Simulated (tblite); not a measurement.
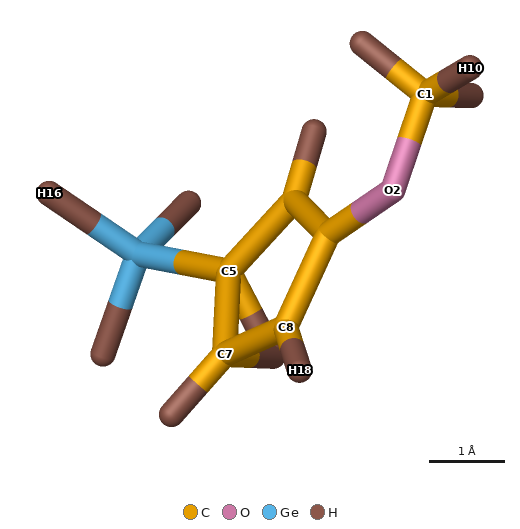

*The input geometry (stick view, seen at a tilt; atoms are numbered from 1 in the order of the input). Sticks mark near contacts.*

C$_{6}$H$_{10}$GeO: saddle-point search

System: C$_{6}$H$_{10}$GeO.
Method: GFN2-xTB saddle search (eigenvector following) and harmonic vibrations, gas phase (tblite 0.8.0).

### Input file
```
{"job": {"xc": "GFN2-xTB", "basis": "xTB", "kind": "saddle"}, "charge": 0, "multiplicity": 1}
C      3.048952     0.471631     0.260449
O      2.386718    -0.667182    -0.228146
C      1.024581    -0.610087    -0.240318
C      0.196971     0.455831     0.087509
C     -1.146584     0.069036    -0.087749
Ge    -2.731182     0.972744     0.550796
C     -1.091465    -1.350720    -0.564703
C      0.250463    -1.709703    -0.624321
H      2.898991     1.335157    -0.398299
H      4.106870     0.215481     0.290472
H      2.708661     0.730291     1.269100
H      0.498692     1.437251     0.406936
H     -1.345924    -0.318753    -1.304834
H     -2.662040     2.437525     0.264326
H     -3.926480     0.408088    -0.147602
H     -2.922799     0.798079     2.020949
H     -1.936897    -2.014322    -0.623975
H      0.642473    -2.660347    -0.930590
```

The first line tells a small driver script what to run in tblite; the rest is the geometry in Å.

Machine: 1 CPU thread, shared host.

Run as:
```bash
OMP_NUM_THREADS=1 python <driver script> task.json out
```

### Log
```
step      E/eV     max force
  0    -648.77251   0.0573
  1    -648.77352   0.0744
  2    -648.77363   0.0218
  3    -648.77370   0.0055
  4    -648.77371   0.0042
lowest wavenumbers (cm-1): -1166.8 79.3 96.8 114.6 126.2 208.6
```

### Trajectory as extended XYZ (Å, eV, eV/Å), 5 frames, from step=0 to step=4
```
18
Properties=species:S:1:pos:R:3:forces:R:3 step=0 energy=-648.77251
C     3.0490    0.4716    0.2604    0.0030   0.0030   0.0030
O     2.3867   -0.6672   -0.2281   -0.0160   0.0160   0.0130
C     1.0246   -0.6101   -0.2403   -0.0120   0.0010   0.0090
C     0.1970    0.4558    0.0875   -0.0040  -0.0050  -0.0010
C    -1.1466    0.0690   -0.0877   -0.0010  -0.0090  -0.0470
Ge   -2.7312    0.9727    0.5508    0.0180  -0.0110  -0.0120
C    -1.0915   -1.3507   -0.5647    0.0000  -0.0310   0.0210
C     0.2505   -1.7097   -0.6243   -0.0080   0.0010   0.0050
H     2.8990    1.3352   -0.3983    0.0080  -0.0130   0.0080
H     4.1069    0.2155    0.2905    0.0030   0.0200  -0.0150
H     2.7087    0.7303    1.2691    0.0100  -0.0130  -0.0060
H     0.4987    1.4373    0.4069    0.0000  -0.0150  -0.0020
H    -1.3459   -0.3188   -1.3048    0.0010   0.0540   0.0190
H    -2.6620    2.4375    0.2643    0.0010   0.0030   0.0090
H    -3.9265    0.4081   -0.1476   -0.0060  -0.0050  -0.0040
H    -2.9228    0.7981    2.0209    0.0020   0.0060  -0.0020
H    -1.9369   -2.0143   -0.6240   -0.0020  -0.0110  -0.0010
H     0.6425   -2.6603   -0.9306    0.0020   0.0080   0.0040
18
Properties=species:S:1:pos:R:3:forces:R:3 step=1 energy=-648.77352
C     3.0517    0.4760    0.2487    0.0290   0.0130   0.0090
O     2.3851   -0.6741   -0.2070    0.0130   0.0120   0.0050
C     1.0229   -0.6179   -0.2177    0.0010   0.0000   0.0000
C     0.1947    0.4482    0.1096   -0.0030   0.0010   0.0000
C    -1.1469    0.0657   -0.0782   -0.0010   0.0000   0.0000
Ge   -2.7347    0.9761    0.5390   -0.0070   0.0030   0.0020
C    -1.0931   -1.3519   -0.5623    0.0030   0.0000   0.0000
C     0.2497   -1.7140   -0.6105   -0.0010   0.0000   0.0000
H     2.8455    1.3397   -0.3962    0.0120  -0.0350   0.0370
H     4.1173    0.2444    0.2128   -0.0730   0.0140   0.0020
H     2.7661    0.7208    1.2791    0.0180  -0.0050  -0.0520
H     0.4971    1.4260    0.4381   -0.0010  -0.0010   0.0000
H    -1.3352   -0.3228   -1.3018    0.0000   0.0000   0.0000
H    -2.6382    2.4464    0.2874   -0.0020  -0.0090   0.0020
H    -3.9215    0.4412   -0.1994    0.0100   0.0040   0.0060
H    -2.9648    0.7760    2.0011    0.0010   0.0020  -0.0110
H    -1.9385   -2.0154   -0.6268    0.0000   0.0000   0.0000
H     0.6428   -2.6643   -0.9158    0.0000   0.0000   0.0000
18
Properties=species:S:1:pos:R:3:forces:R:3 step=2 energy=-648.77363
C     3.0520    0.4773    0.2461   -0.0110  -0.0080   0.0000
O     2.3850   -0.6731   -0.2073    0.0000   0.0000   0.0010
C     1.0228   -0.6173   -0.2177    0.0000   0.0010   0.0000
C     0.1940    0.4487    0.1085    0.0010   0.0000   0.0000
C    -1.1474    0.0651   -0.0781    0.0000   0.0000   0.0000
Ge   -2.7348    0.9757    0.5396   -0.0070   0.0040   0.0020
C    -1.0929   -1.3531   -0.5600    0.0000   0.0000   0.0000
C     0.2501   -1.7145   -0.6083    0.0000   0.0000   0.0000
H     2.8548    1.3369   -0.4035   -0.0060   0.0110  -0.0100
H     4.1140    0.2415    0.2196    0.0210  -0.0050  -0.0030
H     2.7611    0.7302    1.2708   -0.0040   0.0010   0.0150
H     0.4958    1.4273    0.4350    0.0010   0.0010   0.0000
H    -1.3359   -0.3253   -1.3009    0.0000   0.0000   0.0000
H    -2.6304    2.4478    0.3034   -0.0020  -0.0090   0.0010
H    -3.9200    0.4533   -0.2099    0.0070   0.0030   0.0050
H    -2.9738    0.7618    1.9982    0.0010   0.0020  -0.0080
H    -1.9379   -2.0173   -0.6230    0.0000   0.0000   0.0000
H     0.6436   -2.6650   -0.9124    0.0000   0.0000   0.0000
18
Properties=species:S:1:pos:R:3:forces:R:3 step=3 energy=-648.77370
C     3.0517    0.4770    0.2470    0.0030   0.0020   0.0010
O     2.3850   -0.6734   -0.2068    0.0000   0.0000   0.0000
C     1.0228   -0.6176   -0.2173    0.0000   0.0000   0.0000
C     0.1941    0.4485    0.1085    0.0000   0.0000   0.0000
C    -1.1473    0.0652   -0.0784    0.0000   0.0000   0.0000
Ge   -2.7347    0.9762    0.5388   -0.0010   0.0000   0.0000
C    -1.0929   -1.3530   -0.5603    0.0000   0.0000   0.0000
C     0.2500   -1.7147   -0.6082    0.0000   0.0000   0.0000
H     2.8478    1.3388   -0.3985    0.0000  -0.0030   0.0030
H     4.1150    0.2441    0.2128   -0.0050   0.0020  -0.0010
H     2.7660    0.7250    1.2750    0.0020  -0.0010  -0.0030
H     0.4961    1.4271    0.4353    0.0000   0.0000   0.0000
H    -1.3355   -0.3252   -1.3013    0.0000   0.0000   0.0000
H    -2.6316    2.4474    0.3000    0.0000  -0.0010   0.0000
H    -3.9198    0.4520   -0.2083    0.0010   0.0000   0.0010
H    -2.9722    0.7651    1.9975    0.0000   0.0010  -0.0010
H    -1.9380   -2.0171   -0.6236    0.0000   0.0000   0.0000
H     0.6435   -2.6653   -0.9121    0.0000   0.0000   0.0000
18
Properties=species:S:1:pos:R:3:forces:R:3 step=4 energy=-648.77371
C     3.0518    0.4764    0.2478   -0.0020  -0.0020   0.0020
O     2.3851   -0.6734   -0.2075    0.0000   0.0000   0.0000
C     1.0229   -0.6177   -0.2173    0.0000   0.0000   0.0000
C     0.1943    0.4481    0.1099    0.0000   0.0000   0.0000
C    -1.1472    0.0651   -0.0777    0.0000   0.0000   0.0000
Ge   -2.7349    0.9764    0.5384    0.0010  -0.0010   0.0000
C    -1.0929   -1.3526   -0.5611    0.0000   0.0000   0.0000
C     0.2500   -1.7143   -0.6093    0.0000   0.0000   0.0000
H     2.8445    1.3401   -0.3937   -0.0010   0.0020  -0.0020
H     4.1150    0.2451    0.2089    0.0040  -0.0010  -0.0010
H     2.7697    0.7204    1.2776    0.0000   0.0000   0.0020
H     0.4963    1.4261    0.4381    0.0000   0.0000   0.0000
H    -1.3352   -0.3239   -1.3010    0.0000   0.0000   0.0000
H    -2.6353    2.4465    0.2916    0.0000   0.0010   0.0000
H    -3.9201    0.4461   -0.2039   -0.0010   0.0000   0.0000
H    -2.9692    0.7728    1.9986    0.0000   0.0000   0.0010
H    -1.9381   -2.0165   -0.6252    0.0000   0.0000   0.0000
H     0.6433   -2.6646   -0.9142    0.0000   0.0000   0.0000
```

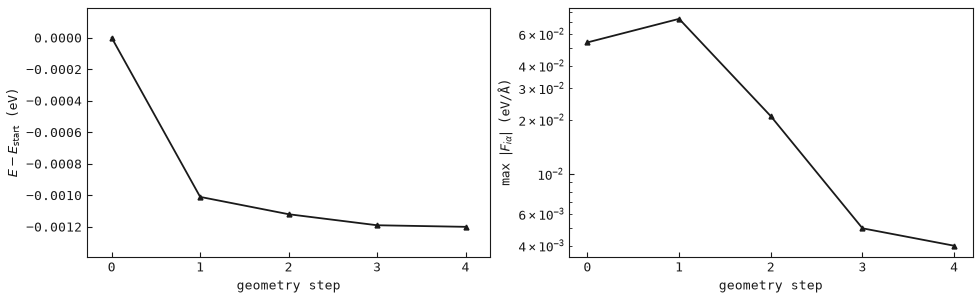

*Progress of the saddle-point search, step by step (steps are counted from 0).*

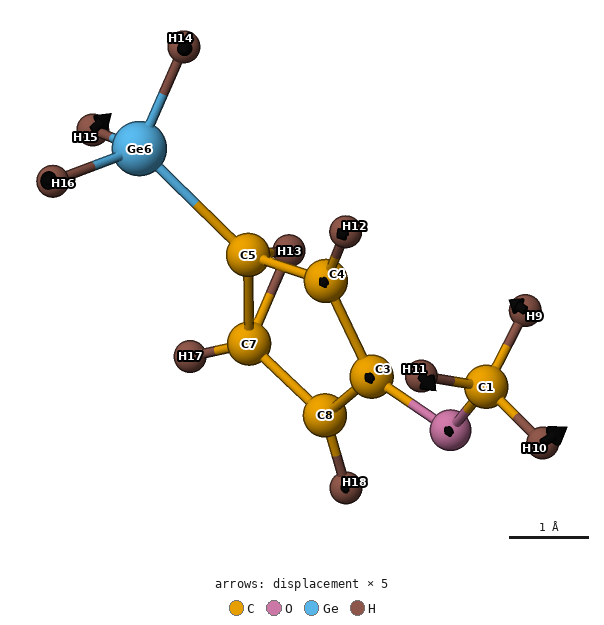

*The starting structure with the displacements as black arrows, magnified 5 times (ball-and-stick view, seen at a tilt). The two geometries are laid on each other by the best rigid fit.*

The atom that moves furthest after the best rigid fit is H10 (0.087 Å). By element the largest moves are H 0.087 Å, C 0.024 Å, O 0.022 Å, Ge 0.013 Å. Distances before and after: C7–H13 1.295 → 1.290 Å, C5–H13 1.293 → 1.297 Å. After 4 geometry steps the energy has fallen by 0.001 eV. Largest force component: 0.054 eV/Å at the start, 0.004 eV/Å at the end. (Atoms are counted from 1 in the order of the input.)

### Results in brief

```json
{"quantity": "outcome", "value": "converged"}
{"quantity": "total energy", "value": "−648.7737 eV"}
{"quantity": "point group", "value": "C1"}
{"quantity": "wall time", "value": "4.9 s"}
{"quantity": "peak memory", "value": "0.19 GiB"}
```

Hardware used: one thread of Intel Xeon Platinum 8375C. The machine was shared with other jobs.
